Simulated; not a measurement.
# WSTe/WSTe (multilayer of trigonal-prismatic sheets): band gap by G0W0 on PBE, part 2 of 2

Aim: the quasiparticle gap of WSTe/WSTe (multilayer of trigonal-prismatic sheets), starting from PBE.

PBE, then G0W0 on it, plane waves, PAW. Known limits of the many-body steps: not at the basis limit; model gap, bands may invert with spin-orbit coupling; coarse mesh for a sheet; no spin-orbit coupling.

So far: The structure; Relaxing the structure.

### Step 3. The PBE band structure

The cheap functional maps the bands first; the places of the edges decide which points the dearer methods must see.

This step: DFT, PBE, plane waves, PAW; PAW set soft_1.

The cell differs from the one that the last finished run ended in (c 47.000 → 43.000 Å).

input.yaml

```yaml
crystal:
  lattice:
    - [3.325074579, 0.0, 0.0]
    - [-1.6625372895, 2.8795990548, 0.0]
    - [0.0, 0.0, 43.0]
  atoms:
    - { symbol: W, position: [0.3333333333, 0.6666666667, 0.429670881] }
    - { symbol: S, position: [0.6666666667, 0.3333333333, 0.4642884591] }
    - { symbol: Te, position: [0.6666666667, 0.3333333333, 0.3850485606] }
    - { symbol: W, position: [0.6666666667, 0.3333333333, 0.5803298186] }
    - { symbol: S, position: [0.3333333333, 0.6666666667, 0.6149514394] }
    - { symbol: Te, position: [0.3333333333, 0.6666666667, 0.535655175] }
  periodic: [true, true, false]
kpoints:
  mp_grid: { grid: [6, 6, 1] }
  band_path:
    path:
      - [0, 0, 0]
      - [0.5, 0, 0]
      - [0.3333333333333, 0.3333333333333, 0]
      - [0, 0, 0]
    npoints: 10
hamiltonian:
  xc: pbe
  pseudopotentials: { kind: paw, paw: { folder: soft_1 } }
scf:
  occupations: { method: fermi_dirac, width: 0.02 }
  n_extra_bands: 6
output:
  eigenvalues: true
  forces: true
  stress: true
  write_density: true
  write_potential: true
  elf: true
  volumetric_format: npy
```

Command:

```console
> dft run input.yaml --threads 4 --pin off --max-ram 17510MiB --backend cpu --events-out ev --progress --plain --runs-dir out
```

Numbers of over 12 decimals in the logs are rounded to 6 here.

The log of the run:

```text
[...]
Crystal: 6 atoms, lattice volume = 411.720 Å³
Basis set: ecut = 420 eV, 8171 PW (Γ), exchange–correlation on 48×48×576 points (8 copies of the dense FFT grid, shifted against one another)
Bands: 42, of which v1, the nominal top of the filled ones, is band 36 counted from 1 (35 counted from 0)
Symmetry: 6 space group operations
[...]
k-points: 7 of 36 (time reversal used)
[...]
SCF iter   1: F=—  HF=-36539.207332 eV  |F-HF|=—  |Δ(HF+E_count)|=         —  Δρ=2.03e-2  dr2=7.35e0  ethr=3.10e-3  ⟨swp⟩=15.0  Hψ=1982  notcnv=0
[...]
SCF iter  17: F=-36538.216464 eV  HF=-36538.216464 eV  |F-HF|=1.96e-10  |Δ(HF+E_count)|=   6.63e-9  Δρ=1.39e-6  dr2=9.92e-9  ethr=1.39e-10  ⟨swp⟩=31.6  Hψ=3497  notcnv=0
SCF 1 converged in 17 iterations: F = -36538.216464 eV  dr2 = 9.92e-9
[...]
NSCF: frozen V_eff on 31 k-points
WARN: The output density's exchange-correlation potential varies sharply where the density is thin. Do not read a vacuum level from v_tot or v_xc, or from such a field of the output density. On a cell that repeats whose density bears no net charge and no dipole along the vacuum's axis use v_es (v_loc + v_h of the components); under efield.dipole_correction with no amplitude use v_es + v_field, which holds any externa [...]
SCF converged after 17 iterations
Free energy (F): -36538.216464 eV
[...]
Internal energy: -36538.216086 eV  (E = F + TS)
E sigma→0 (E₀):  -36538.216275 eV
Entropy (-TS):   -0.000378 eV (-0.063 meV/atom)
Fermi energy:    -4.347977 eV
[...]
--- Forces (eV/Å), atoms counted from 1 ---
  atom   1  W      0.00000000    -0.00000000    -0.07232913
  atom   2  S      0.00000000     0.00000000    -0.00357857
  atom   3  Te    -0.00000000     0.00000000    -0.15577029
  atom   4  W     -0.00000000     0.00000000     0.09058356
  atom   5  S     -0.00000000     0.00000000     0.11034357
  atom   6  Te     0.00000000    -0.00000000     0.03078865
  max |Σ_I F_I| component: 3.78e-5 eV/Å
--- 2D stress c σ (N/m, compression-positive) ---
        4.385747       0.000000       0.000000
       -0.000000       4.385747       0.000000
        0.000000       0.000000       0.000000
  P = ½ c Tr σ = 4.3857 N/m
--- Band table (eV; the first three rows and the last of 7) ---
  k-point 0: bands = [... 32 lower, -5.2866, -5.2866, -5.1872, -4.4164, -2.9026 (-2.9026°), -2.9026 (-2.9026°), -2.0026 (-2.0041°), -1.7903, ... 2 higher]
  k-point 1: bands = [... 32 lower, -6.1032, -5.6474, -5.5430, -4.7348, -3.4893, -2.9117, -2.8078, -2.2194 (-2.2194°), ... 2 higher]
  k-point 2: bands = [... 32 lower, -6.4883, -6.4346, -5.5183, -5.3213, -3.9875, -3.3868, -2.8214, -2.2208, ... 2 higher]
  k-point 6: bands = [... 32 lower, -7.6660, -6.6612, -5.8800, -4.7452, -4.1888, -3.2458, -3.0245, -2.2650, ... 2 higher]
  ° read free of the cell's end (the report's vacuum.weakly_bound_levels)
```

The job ended after 11 s (4 threads of Arm Neoverse V2, shared host; peak memory 0.9 GiB; 44 s of CPU time).

The column dr2 measures how far the density is from self-consistency, as an energy; F and HF (Harris–Foulkes) agree once it is small.

Numbers from this step:

```
filled bands                    : 36
gap                             : 0.1312 eV
valence top at                  : Γ
conduction bottom at            : k = (0.200, 0.200, 0.000)
least direct gap                : 0.5564 eV
cell height                     : 43 Å
thickness between outer atoms   : 9.886 Å
ionisation potential (top face) : 5.703 eV
electron affinity (top face)    : 5.571 eV
```

The gap is indirect, with the least direct gap 0.43 eV higher.

The electronic bands at the labelled points (eV, zero at the top of the highest nominally filled band):

| point | band 33 | band 34 | band 35 | band 36 | band 37 | band 38 | band 39 | band 40 |
| --- | --- | --- | --- | --- | --- | --- | --- | --- |
| Γ | -0.87 | -0.87 | -0.77 | 0.00 | 1.51 | 1.51 | 2.41 | 2.63 |
| M | -2.14 | -1.86 | -0.98 | -0.68 | 0.92 | 1.11 | 2.03 | 2.25 |
| K | -3.25 | -2.24 | -1.46 | -0.33 | 0.23 | 1.17 | 1.39 | 2.15 |
| Γ | -0.87 | -0.87 | -0.77 | 0.00 | 1.51 | 1.51 | 2.41 | 2.63 |

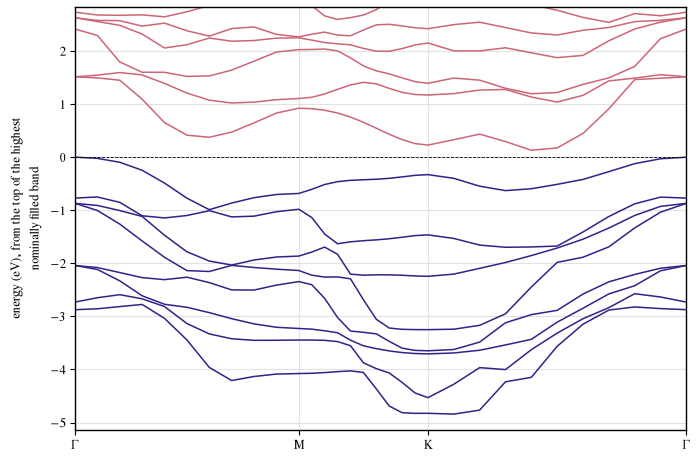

Electronic bands along the path; lines of filled and empty bands in two colours.

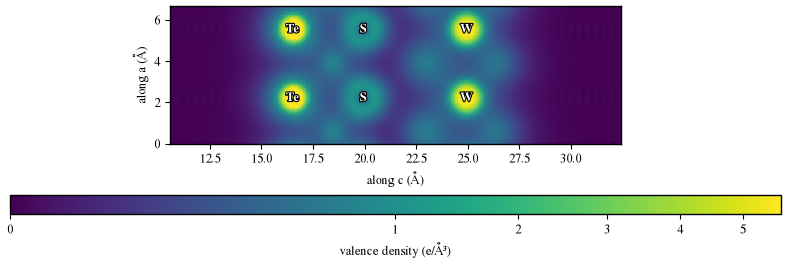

Valence density in the ca plane at fractional y = 0.333, with atoms of S and Te and W within 0.2 Å of it. It is the smooth field of the valence electrons, not physical close to the nuclei. The colour scale is stretched toward low values. The far vacuum is left out of the map.

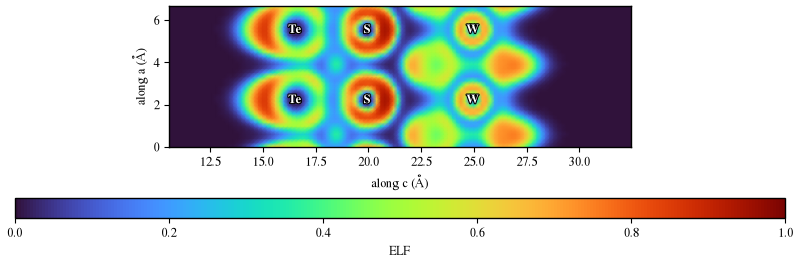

ELF in the ca plane at fractional y = 0.333, with atoms of S and Te and W within 0.2 Å of it. It is the smooth field of the valence electrons, not physical close to the nuclei. The far vacuum is left out of the map.

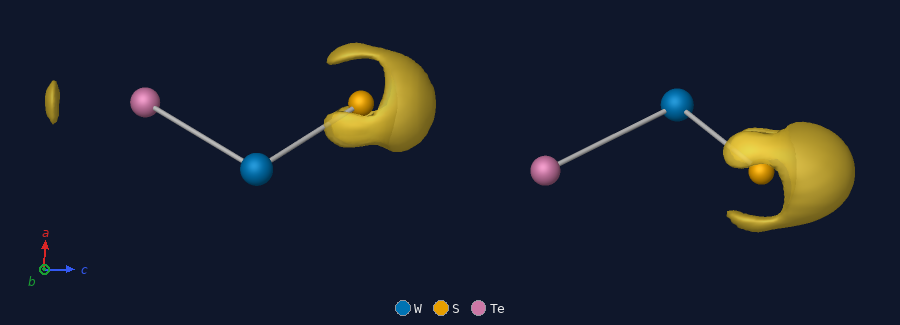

Surface of ELF = 0.85.

### Step 4. One-shot GW

G0W0 replaces the xc potential by the self-energy, built once from these orbitals. Only a window of levels is corrected, while the sums run over the empty bands that the input names. This step takes PAW set soft_1 files.

This step: G0W0 on PBE, plane waves, PAW; PAW set soft_1.

input.yaml, the sections that differ from step 3:

```yaml
kpoints:
  mp_grid: { grid: [6, 6, 1] }
scf:
  occupations: { method: fixed }
  convergence: { dr2_threshold: 1.0e-10 }
gw:
  n_empty_bands: 489
  ecut_chi: 65.0
  qp_bands: [v2, c2]
  qp_kpoints: band_edges
  screening: { model: contour_deformation }
# crystal, hamiltonian: as in step 3
# output: removed
```

The log of the run:

```text
[...]
Crystal: 6 atoms, lattice volume = 411.720 Å³
Basis set: ecut = 420 eV, 8171 PW (Γ)
Bands: 44, of which v1, the nominal top of the filled ones, is band 36 counted from 1 (35 counted from 0)
Symmetry: 6 space group operations
[...]
k-points: 7 of 36 (time reversal used)
[...]
SCF iter   1: F=—  HF=-36539.205767 eV  |F-HF|=—  |Δ(HF+E_count)|=         —  Δρ=2.03e-2  dr2=7.33e0  ethr=3.10e-3  ⟨swp⟩=6.9  Hψ=1579  notcnv=0  defer=34
[...]
SCF iter  19: F=-36538.216396 eV  HF=-36538.216396 eV  |F-HF|=5.82e-11  |Δ(HF+E_count)|=  5.82e-11  Δρ=1.00e-7  dr2=5.32e-11  ethr=1.00e-12  ⟨swp⟩=20.9  Hψ=2330  notcnv=0
SCF 1 converged in 19 iterations: F = -36538.216396 eV  dr2 = 5.32e-11
[...]
G₀W₀ screening: q 1/7
[... further progress lines ...]
SCF converged after 19 iterations
Free energy (F): -36538.216396 eV
[...]
Internal energy: -36538.216396 eV  (E = F + TS)
E sigma→0 (E₀):  -36538.216396 eV
Fermi energy:    -4.407034 eV
[...]
--- Band table (eV; the first three rows and the last of 7) ---
  k-point 0: bands = [... 32 lower, -5.2773, -5.2773, -5.1922, -4.4070, -2.9123 (-2.9123°), -2.9123 (-2.9123°), -2.0132 (-2.0148°), -1.8017 (-1.8017°), ... 4 higher]
  k-point 1: bands = [... 32 lower, -6.1001, -5.6505, -5.5340, -4.7246, -3.5001, -2.9217, -2.8158, -2.2125 (-2.2125°), ... 4 higher]
  k-point 2: bands = [... 32 lower, -6.4994, -6.4331, -5.5083, -5.3127, -3.9981, -3.3975, -2.8168, -2.2121, ... 4 higher]
  k-point 6: bands = [... 32 lower, -7.6664, -6.6530, -5.8909, -4.7368, -4.1996, -3.2547, -3.0151, -2.2751, ... 4 higher]
  ° read free of the cell's end (the report's vacuum.weakly_bound_levels)
--- G₀W₀: contour deformation, 9 samples at zero and on the imaginary axis and 1 off it, 36 q-points, 489 empty bands' worth ---
  eigenvalues of the whole cell's RPA ε∞ on this k-mesh (on a slab, of 1 + 4πα/V) = 1.2643, 5.9442, 5.9442; static W/v taken at q = 0 is 0.323557
  gw.qp_kpoints: band_edges: 7 of 7 stored k-points solved, in 1 pass; an edge of the gap read off the rows below is read off those points alone
    ik  band        ε_KS         Σx   Σc(E_QP)       V_xc       Z   E_QP_lin       E_QP  E_QP is
     0    35     -5.1922   -18.1325     0.9704   -17.1158  0.7390    -5.2385    -5.2385  root
     0    36     -4.4070   -18.0021     0.8475   -17.1115  0.7282    -4.4502    -4.4502  root
     0    37     -2.9123   -13.8291    -3.8309   -18.2076  0.7270    -2.3549    -2.3647  root
     0    38     -2.9123   -13.8291    -3.8309   -18.2076  0.7270    -2.3549    -2.3647  root
     1    35     -5.5340   -19.2877     1.2642   -18.0015  0.7289    -5.5561    -5.5559  root
     1    36     -4.7246   -18.3465     1.1997   -17.0889  0.7232    -4.7826    -4.7824  root
     1    37     -3.5001   -12.7403    -3.5191   -16.7064  0.7415    -3.0477    -3.0531  root
     1    38     -2.9217   -13.9462    -3.7607   -18.2074  0.7229    -2.4125    -2.4212  root
     2    35     -5.5083   -18.1335     1.5518   -16.4831  0.7147    -5.6071    -5.6069  root
     2    36     -5.3127   -18.3591     1.3538   -16.9030  0.7389    -5.4153    -5.4150  root
     2    37     -3.9981   -13.2002    -3.6070   -17.2460  0.7390    -3.5529    -3.5593  root
     2    38     -3.3975   -14.9324    -3.8459   -19.2915  0.7244    -2.8753    -2.8843  root
     3    35     -5.3881   -17.6317     1.5331   -15.9436  0.7216    -5.5438    -5.5432  root
     3    36     -5.0915   -17.5502     1.4108   -15.9861  0.7508    -5.2451    -5.2448  root
     3    37     -3.5050   -12.4662    -3.9249   -16.7992  0.7306    -3.0919    -3.0969  root
     3    38     -3.3219   -16.3283    -4.2554   -21.1548  0.7050    -2.7444    -2.7509  root
     4    35     -6.0955   -18.4801     1.3605   -17.0347  0.7305    -6.1805    -6.1803  root
     4    36     -4.9192   -18.6374     1.2368   -17.3511  0.7281    -4.9680    -4.9687  root
     4    37     -4.2528   -13.3657    -3.2638   -17.0519  0.7439    -3.8253    -3.8304  root
     4    38     -3.3879   -14.0030    -3.9463   -18.4453  0.7294    -2.8827    -2.8919  root
     5    35     -6.0793   -18.0881     1.1031   -16.9053  0.7334    -6.1588    -6.1591  root
     5    36     -4.9399   -17.8840     0.9799   -16.8362  0.7321    -5.0082    -5.0079  root
     5    37     -3.9115   -13.7815    -3.5796   -17.8004  0.7325    -3.4667    -3.4723  root
     5    38     -3.1321   -15.5742    -4.3046   -20.4242  0.7150    -2.5718    -2.5867  root
     6    35     -5.8909   -17.7871     0.5784   -17.1685  0.7340    -5.9312    -5.9312  root
     6    36     -4.7368   -17.5940     0.5162   -17.0488  0.7355    -4.7659    -4.7658  root
     6    37     -4.1996   -15.2918    -3.6052   -19.4043  0.7279    -3.6859    -3.6924  root
     6    38     -3.2547   -13.1059    -3.7381   -17.2888  0.7372    -2.8037    -2.8099  root
```

It took 9 min on 4 threads; peak memory 5.6 GiB.

Numbers from this step:

```
bands summed                                 : 525
plane waves in the screening matrix          : 489
q-points in the mesh                         : 36
G0W0 gap on the mesh                         : 0.6198 eV
k of the valence top                         : 0, 0, 0
k of the conduction bottom                   : 0.1667, 0.1667, 0
starting gap on the mesh                     : 0.1542 eV
Z at the valence top                         : 0.7282
Z at the conduction bottom                   : 0.7439
least direct G0W0 gap on the computed points : 1.073 eV
```

The gap on the mesh goes from 0.15 eV to 0.62 eV, a correction of +0.47 eV. Between the two edge states, bare exchange in place of the xc potential would open the gap by 4.58 eV, and correlation takes back 4.11 eV. The start differs from the 0.13 eV found before because this mesh misses an edge.

Limits: finite bands, cutoff and mesh; model gap, bands may invert with spin-orbit coupling; coarse mesh for a sheet; no spin-orbit coupling. v1 is the top filled band, c1 the lowest empty one. The levels before and after the correction (eV, zero at the valence-band top of each column):

|  | conduction bottom | valence top |
| --- | --- | --- |
| Kohn-Sham | 0.15 | 0.00 |
| G0W0 | 0.62 | 0.00 |

|  | level | occupation | energy (eV) |
| --- | --- | --- | --- |
| Kohn-Sham | Γ v2 | 2 | -0.785 |
| Kohn-Sham | Γ v1 | 2 | 0.000 |
| Kohn-Sham | Γ c1-c2 | 0 | 1.495 |
| Kohn-Sham | (0.167 0.167 0) v2 | 2 | -1.688 |
| Kohn-Sham | (0.167 0.167 0) v1 | 2 | -0.512 |
| Kohn-Sham | (0.167 0.167 0) c1 | 0 | 0.154 |
| Kohn-Sham | (0.167 0.167 0) c2 | 0 | 1.019 |
| G0W0 | Γ v2 | 2 | -0.788 |
| G0W0 | Γ v1 | 2 | 0.000 |
| G0W0 | Γ c1-c2 | 0 | 2.085 |
| G0W0 | (0.167 0.167 0) v2 | 2 | -1.730 |
| G0W0 | (0.167 0.167 0) v1 | 2 | -0.519 |
| G0W0 | (0.167 0.167 0) c1 | 0 | 0.620 |
| G0W0 | (0.167 0.167 0) c2 | 0 | 1.558 |

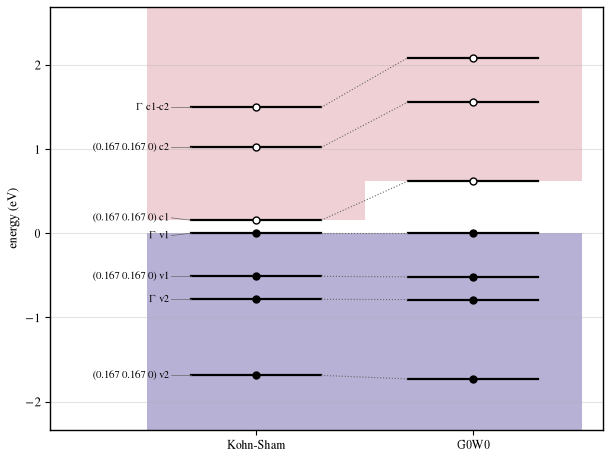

Levels before and after the correction. Shaded: valence and conduction bands. Filled marks are occupied levels, open marks empty ones.

How the two edges are built up, in eV (the quasiparticle level is the starting level plus Σx plus Σc less Vxc):

| run | edge | start | Σx | Σc | Vxc | Z | QP |
| --- | --- | --- | --- | --- | --- | --- | --- |
| G0W0 | valence top | -4.41 | -18.00 | 0.85 | -17.11 | 0.73 | -4.45 |
| G0W0 | conduction bottom | -4.25 | -13.37 | -3.26 | -17.05 | 0.74 | -3.83 |

The mesh misses an edge: the PBE gap is 0.15 eV on it and 0.13 eV over path and its own mesh together. Taking the shift of +0.47 eV as rigid gives 0.60 eV for the zone.

### Step 5. Spin-orbit coupling

Spin-orbit coupling can split or shift the edges; a non-collinear run measures by how much.

This step: DFT, PBE with spin-orbit coupling, plane waves, PAW; PAW set soft_1.

input.yaml, as its differences from that of step 4:

```diff
@@ -15,13 +15,21 @@
   mp_grid: { grid: [6, 6, 1] }
+  band_path:
+    path:
+      - [0.0, 0.0, 0.0]
+      - [0.5, 0.0, 0.0]
+      - [0.3333333333, 0.3333333333, 0.0]
+      - [0.2, 0.2, 0.0]
+    npoints: 1
 hamiltonian:
   xc: pbe
-  pseudopotentials: { kind: paw, paw: { folder: soft_1 } }
+  pseudopotentials: { kind: paw_fr, paw: { folder: soft_1 } }
 scf:
-  occupations: { method: fixed }
-  convergence: { dr2_threshold: 1.0e-10 }
-gw:
-  n_empty_bands: 489
-  ecut_chi: 65.0
-  qp_bands: [v2, c2]
-  qp_kpoints: band_edges
-  screening: { model: contour_deformation }
+  occupations: { method: fermi_dirac, width: 0.02 }
+  n_extra_bands: 12
+magnetization:
+  noncollinear: true
+  spin_orbit: true
+output:
+  eigenvalues: true
+  forces: true
+  stress: true
```

The log of the run:

```text
[...]
non-collinear run that drives no moment, with spin-orbit: no starting moment large enough to seed its density (crystal.atoms[].spin), no starting occupations that ask for one, no magnetisation constraint and no magnetic field, so the semilocal B_xc is pinned to zero
Crystal: 6 atoms, lattice volume = 411.720 Å³
Basis set: ecut = 420 eV, 8171 PW (Γ), exchange–correlation on 48×48×576 points (8 copies of the dense FFT grid, shifted against one another)
Bands: 84, of which v1, the nominal top of the filled ones, is band 72 counted from 1 (71 counted from 0)
Symmetry: 6 space group operations + 6 with time reversal
[...]
k-points: 7 of 36 (time reversal used)
Projection manifold: j_resolved (fully-relativistic pseudo-atomic orbitals)
[...]
SCF iter   1: F=—  HF=-36593.885624 eV  |F-HF|=—  |Δ(HF+E_count)|=         —  Δρ=2.07e-2  dr2=7.20e0  dr2_m=0.00e0 (ungated)  ethr=3.10e-3  |M|=0.00e0 ∫|m|=0.00e0 μB  |m|>n=0.0e0 m-floor=0.0e0 τ_xc=0.0e0  β_m=0.30  ⟨swp⟩=12.7  Hψ=4254  notcnv=0
[...]
spin=Noncollinear: Resta preconditioning applied to the charge; magnetization (m_x, m_y, m_z) channels mix plain (no charge-response kernel on spin).
SCF iter   2: F=—  HF=-36593.501051 eV  |F-HF|=—  |Δ(HF+E_count)|=   3.85e-1  Δρ=1.91e-2  dr2=5.71e1  dr2_m=0.00e0 (ungated)  ethr=3.10e-3  |M|=0.00e0 ∫|m|=0.00e0 μB  |m|>n=0.0e0 m-floor=0.0e0 τ_xc=0.0e0  β_m=0.15  ⟨swp⟩=4.3  Hψ=948  notcnv=0  defer=44  recentre
[...]
site 2: m = (+0.0000, +0.0000, +0.0000) μB, |m| = 0.0000 μB  (R = 1.12 Å)
  site 3: m = (+0.0000, +0.0000, +0.0000) μB, |m| = 0.0000 μB  (R = 1.00 Å)
  site 4: m = (+0.0000, +0.0000, +0.0000) μB, |m| = 0.0000 μB  (R = 1.00 Å)
  site 5: m = (+0.0000, +0.0000, +0.0000) μB, |m| = 0.0000 μB  (R = 1.12 Å)
Free energy (F): -36592.883036 eV
[...]
Internal energy: -36592.882225 eV  (E = F + TS)
E sigma→0 (E₀):  -36592.882630 eV
Entropy (-TS):   -0.000812 eV (-0.135 meV/atom)
Fermi energy:    -4.333646 eV
[...]
--- Forces (eV/Å), atoms counted from 1 ---
  atom   1  W      0.00000000    -0.00000000    -0.04609504
  atom   2  S      0.00000000     0.00000000     0.00666784
  atom   3  Te    -0.00000000     0.00000000    -0.18873338
  atom   4  W     -0.00000000     0.00000000     0.11920884
  atom   5  S     -0.00000000     0.00000000     0.11209393
  atom   6  Te     0.00000000    -0.00000000    -0.00312856
  max |Σ_I F_I| component: 1.36e-5 eV/Å
--- 2D stress c σ (N/m, compression-positive) ---
        4.413988       0.000000       0.000000
        0.000000       4.413988       0.000000
        0.000000       0.000000       0.000000
  P = ½ c Tr σ = 4.4140 N/m
--- Band table (eV; the first three rows and the last of 7) ---
  k-point 0: bands = [... 68 lower, -5.1455, -5.1455, -4.3793, -4.3793, -2.8892 (-2.8892°), -2.8892 (-2.8892°), -2.8475 (-2.8475°), -2.8475 (-2.8475°), ... 8 higher]
  k-point 1: bands = [... 68 lower, -5.5231, -5.4217, -4.7763, -4.6958, -3.5311, -3.4209, -2.9720, -2.9312, ... 8 higher]
  k-point 2: bands = [... 68 lower, -5.6119, -5.5484, -5.2996, -5.2429, -4.0877, -3.7955, -3.3680, -3.3438, ... 8 higher]
  k-point 6: bands = [... 68 lower, -6.0367, -5.6319, -4.9478, -4.5608, -4.1987, -4.1603, -3.2107, -3.1925, ... 8 higher]
  ° read free of the cell's end (the report's vacuum.weakly_bound_levels)
[key lines of the parts left out:]
SCF converged after 14 iterations
Magnetization: |M| = 0.0000 μB,  M = (+0.0000, +0.0000, +0.0000) μB
```

Elapsed: 44 s, on 4 threads; peak memory 2.6 GiB.

Numbers from this step:

```yaml
gap: 0.05372 eV
valence_top_at: Γ
conduction_bottom_at: k = (0.200, 0.200, 0.000)
least_direct_gap: 0.3622 eV
cell_height: 43 Å
thickness_between_outer_atoms: 9.886 Å
ionisation_potential_top_face: 5.636 eV
electron_affinity_top_face: 5.583 eV
```

The gap stands −0.08 eV against PBE.

With spin-orbit coupling the PBE gap goes from 0.131 eV to 0.054 eV, a change of −0.077 eV, read at the same corners and edge points and on the mesh. With a gap this narrow beside heavy atoms the coupling is no small change and can invert the bands, so the change can't simply be added to the G0W0 gap.

### Step 6. Results

| Item | Value |
| --- | --- |
| PBE gap | 0.13 eV, indirect |
| G0W0 gap on the mesh | 0.62 eV, from k = Γ to k = (0.167, 0.167, 0.000) |
| G0W0 gap over the zone (rigid shift) | 0.60 eV |
| GW settings | 6×6×1 mesh, 489 empty bands, screening to 65 eV, PAW set soft_1 files |
| known limits | not at the basis limit; model gap, bands may invert with spin-orbit coupling; coarse mesh for a sheet; no spin-orbit coupling |

**Reading.** G0W0 changes the gap by +0.47 eV, from 0.15 eV to 0.62 eV on the mesh: the valence edge shifts by −0.04 eV and the conduction edge by +0.42 eV on the run's own scale; in a sheet such absolute shifts are far from their band limit. Z is 0.73 and 0.74 at the edges, as usual for well-defined quasiparticles. The GW step took 9 min, about 47 times the 11 s of the PBE step. The run is at finite bands, cutoff and mesh; with a second rung (237 bands and 36 eV gave 0.62 eV, 525 bands and 65 eV 0.62 eV), a line in one over the bands estimates the limit at 0.62 eV on this mesh. With atoms this heavy and so narrow a gap, spin-orbit coupling can invert the bands. These scalar-relativistic gaps are then model values, not to be set against experiment, and a spin-orbit change taken from DFT can't simply be added. The mesh in the plane is coarse for a sheet; gap and any exciton binding can still move on denser ones.

[Paths, hosts, dates, memory and timing lines, banners, echoed tables and standing remarks are left out of the program output.]

[Logs are printed without paths, hosts, clocks, repeated set-up lines and the standing remarks that a program may print on its own settings, such as how far it seeks lower states.]

[Runs of the session that timed out or met a known fault of the program may be left out.]

[Cells called generated may have been cut or substituted from an entry of the Crystallography Open Database or the Materials Project.]

[Hosts, paths, dates, database ids (printed as entryN), source tags and the programs' standing remarks are cut or masked in the printed files.]
